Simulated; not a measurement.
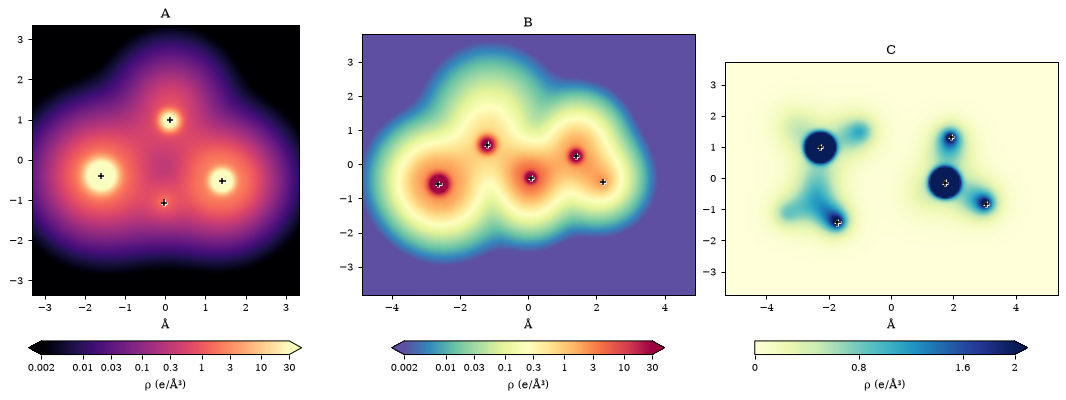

The electron density of 3 systems, each on a plane through atoms (crosses mark nuclei in the plane).

Method: RKS PBE0-D4/def2-TZVPP.

System 1: CH5BCl3N, the plane of atoms N6, C7 and H10. The reactant side of a reaction path; geometry: PBE0-D4/def2-TZVP.

```xyz
11

B     0.4899   -1.2120   -0.1153
Cl    1.6498   -0.8240   -1.4728
Cl   -1.0619   -1.9934   -0.6804
Cl    1.2881   -2.1341    1.2553
H     0.9420    0.5848    0.9371
N     0.0793    0.1954    0.5600
C    -0.5993    1.1842   -0.3003
H    -0.5054   -0.0403    1.3603
H     0.0559    1.4162   -1.1367
H    -0.8219    2.0859    0.2693
H    -1.5166    0.7372   -0.6766
```

System 2: ClH3Si···CH6Si, the plane of atoms H3, Si1 and H5. The reactant side of a reaction path; geometry: PBE0-D4/def2-TZVP.

```
atom    x (Å)    y (Å)    z (Å)
  Si  -1.3688  -1.5846  -1.4566
  Cl   0.6167  -2.0797  -1.2501
   H  -1.8599  -2.1848  -2.7185
   H  -1.4806  -0.1093  -1.5108
   H  -2.1148  -2.1261  -0.2994
  Si   0.5445   0.5247   1.6018
   C   1.0398   1.5520   0.1202
   H   1.6109  -0.4461   1.9631
   H  -0.7049  -0.2375   1.3248
   H   0.2866   1.3975   2.7800
   H   1.2473   0.9125  -0.7399
   H   1.9389   2.1327   0.3381
   H   0.2442   2.2490  -0.1527
```

System 3: BBrClF2H, the plane of atoms B1, Cl2 and H5. A transition-state structure; geometry: PBE0-D4/def2-TZVP.

```xyz
6

B    -0.1936   -0.5225    0.2455
Cl   -1.1474    0.9143   -0.7642
F    -0.1502   -1.6335   -0.4655
F    -0.5934   -0.5443    1.5031
H     0.3566    1.2549   -0.6141
Br    1.7280    0.5311    0.0952
```

> Match each panel to its system.

Panel A is system 3, BBrClF2H: the plane holds B, Cl, H and Br. B–Cl (2.00 Å): the density is about 0.87 e/Å³ at the midpoint, with its minimum of 0.63 e/Å³ about 0.6 Å from B. Panel B is system 1, CH5BCl3N: the plane holds B, Cl, N, C and H. C–N (1.48 Å): ρ at the midpoint is about 1.8 e/Å³. Panel C is system 2, ClH3Si···CH6Si: the plane holds Si and H.

Run times: 3 timed runs behind this (PBE0-D4/def2-TZVPP; inputs of 6 to 13 atoms) needed 2.2 to 2.6 s of wall time each, on 4 to 8 threads of Arm Neoverse V1 or Arm Neoverse V2. Launch command of the longest: `dft run in.yaml --threads 8 --pin off --events-out ev --progress --plain --max-ram 19148MiB`. The hosts were shared, and the program was a development build.
